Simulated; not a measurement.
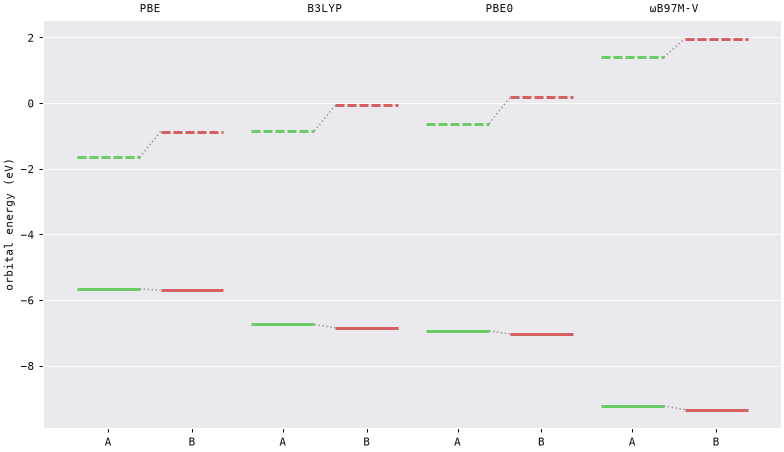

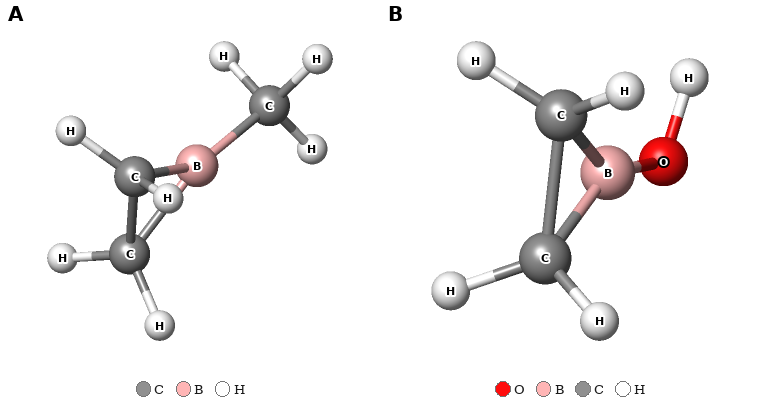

One change: A, C₃H₇B (SMILES CB1CC1), becomes B, C₂H₅BO (SMILES OB1CC1). CH₃ on B is replaced by OH. HOMO (solid) and LUMO (dashed) computed in def2-TZVPP at PBE0-D4/def2-TZVP geometries, both minima by their frequencies, gas phase. Empty levels above zero depend strongly on the basis.

> What does the change do to HOMO and LUMO?

PBE: the HOMO falls by 0.05 eV, the LUMO rises by 0.79 eV, and the separation goes from 4.00 to 4.84 eV. B3LYP: the HOMO falls by 0.10 eV, the LUMO rises by 0.78 eV, and the separation goes from 5.90 to 6.78 eV. PBE0: the HOMO falls by 0.10 eV, the LUMO rises by 0.80 eV, and the separation goes from 6.31 to 7.21 eV. ωB97M-V: the HOMO falls by 0.12 eV, the LUMO rises by 0.56 eV, and the separation goes from 10.62 to 11.30 eV.

> Do the functionals agree on the effect?

They agree on the direction for both levels; the HOMO shift lies between −0.12 and −0.05 eV and the LUMO shift between 0.56 and 0.80 eV, while the separations themselves differ by up to 6.6 eV between functionals.
